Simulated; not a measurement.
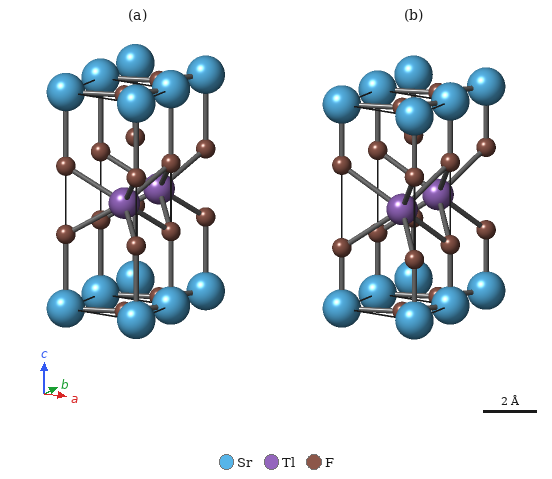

The structure of a crystal of SrTlF$_{3}$ (a generated structure, set up in P-6m2) (coarse preliminary run) before (left) and after (right) a relaxation, at one scale.

A ball-and-stick model of the cell of the calculation, repeated 1 × 2 × 1 with one cell outlined, seen slightly off an axis.

Theory: DFT PBE, scalar-relativistic, plane waves, PAW. Settings: plane-wave cutoff 420 eV; k-point mesh 6 × 6 × 2; occupations gaussian; smearing width 0.1 eV; no spin polarisation; cell and atoms relaxed; force threshold 0.04 eV/Å; at most 70 steps.

Q: Summarise the run.

A: The energy falls by 259 meV per atom in 4 accepted moves (5 points after the start). Largest force component: 2.2 eV/Å at the start, 0.021 eV/Å at the end. The pressure goes from 0.44 to 0.11 GPa. The SCF was repeated once at an unchanged geometry on a basis and grid sized afresh for the cell, which shifted the energy by 1.9 meV per atom at most. The largest moves relative to the cell, 0.35 Å, are those of F atoms. Tl and Sr stay in place. The volume changes by +0.3 %, with a = b 4.053 → 4.181 Å (+3.2 %), c 8.273 → 7.798 Å (−5.7 %). Among the contacts that change: F–Sr 2.832 → 2.321 Å, F–Tl 2.679 → 2.883 Å, F–Sr 2.340 → 2.414 Å. The space group stays P-6m2 (No. 187). Cost: 15 s on 1 thread of Intel(R) Xeon(R) 6975P-C (Granite Rapids), on a shared host, peak memory 0.43 GiB.

Limits of the set-up: without a dispersion correction the spacing of layers or molecules that only dispersion holds together is unreliable.
